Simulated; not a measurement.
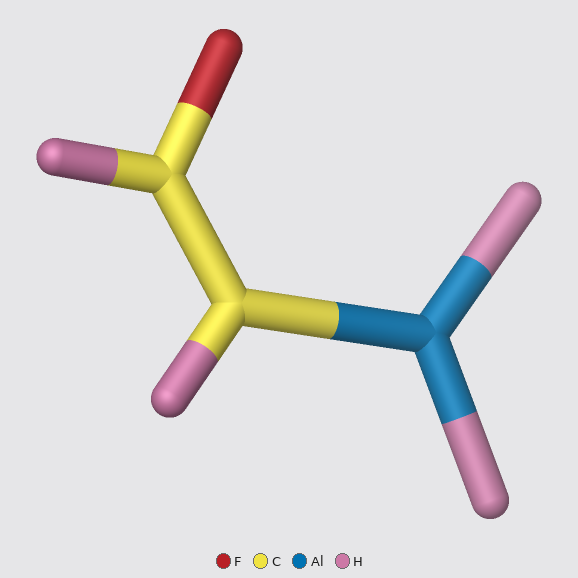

The computed structure is the end point of a PBE0-D4/def2-TZVP optimisation. No frequency run is at hand to confirm it as a minimum. Level of theory: RKS PBE0-D4/def2-TZVPP.

Predict the main results.

The species is C₂H₄AlF.
- HOMO energy (Kohn–Sham orbital): −7.93 eV
- LUMO energy (Kohn–Sham orbital): −1.76 eV
- HOMO–LUMO gap: 6.17 eV
- dispersion correction: −10.4 kJ/mol

Run time: the PBE0-D4/def2-TZVPP run behind this (8 atoms in its input) took 2.9 s of wall time on 2 threads of Arm Neoverse V1. The host was shared with other jobs. The program was a development build.
